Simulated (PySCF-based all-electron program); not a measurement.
```xyz
7
charge 0, multiplicity 1
V     0.0000    0.0000    0.0000
C     0.0000    0.0000    2.0400
O     1.5455    0.0000   -0.4141
O    -0.8864   -1.2660   -0.4141
H    -0.4700   -0.9225    2.3965
H     1.0339    0.0542    2.3965
H    -0.5639    0.8683    2.3965
```

Geometry: a fixed input geometry, not necessarily a minimum.

Work out the structure from the coordinates.

It has 7 atoms: 1 carbon, 3 hydrogen, 2 oxygen and 1 vanadium (CH3O2V). Coordination: 1 V trigonal pyramidal; 1 C tetrahedral.

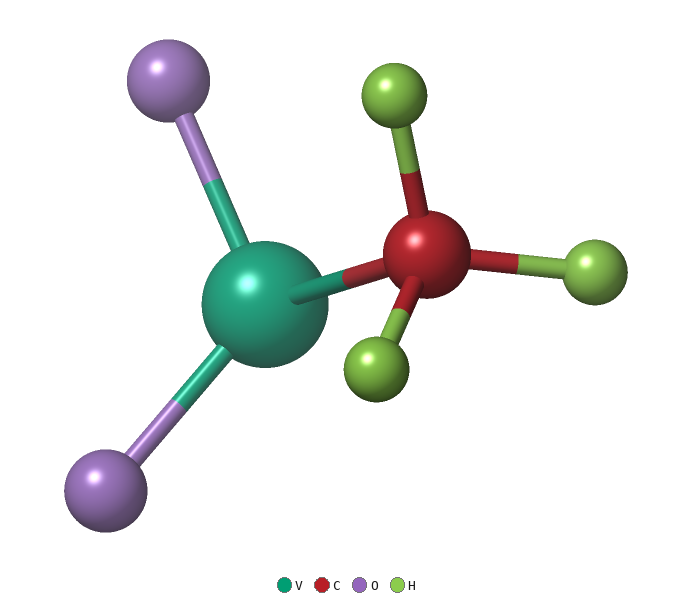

The picture comes from a calculation with PySCF-based all-electron program.
